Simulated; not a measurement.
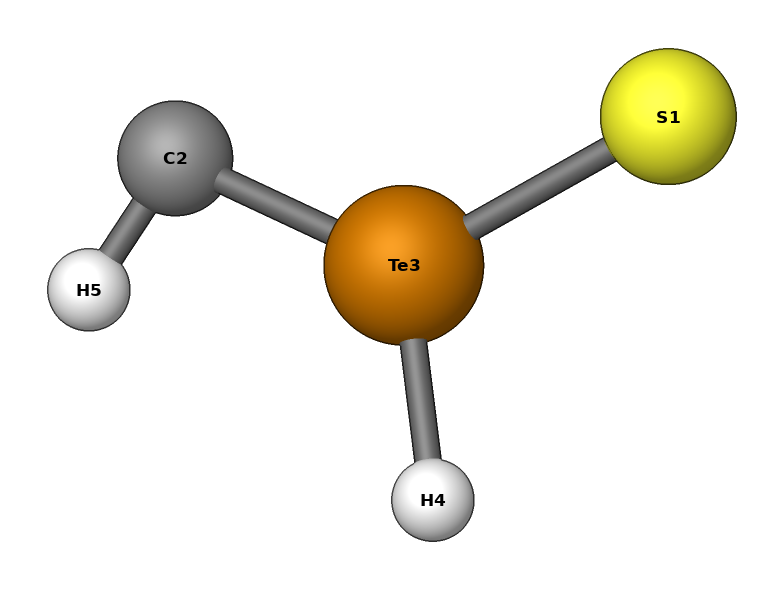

The questions are on Mulliken charges. The computed structure is the end point of a PBE-D4/def2-SVP optimisation. No frequency run is at hand to confirm it as a minimum. Level of theory: RKS PBE-D4/def2-SVP, core potentials on Te.

List the Mulliken charges.

```tsv
atom	value (e)
S1	−0.26
C2	−0.25
Te3	0.43
H4	0.00
H5	0.08
```

Mulliken values depend strongly on the basis set and can even reverse the polarity of a bond.

Run time: the run behind this (5 atoms in its input) needed 7 s of wall time on 2 threads of Arm Neoverse V1. The host was shared with other jobs. The program was a development build.
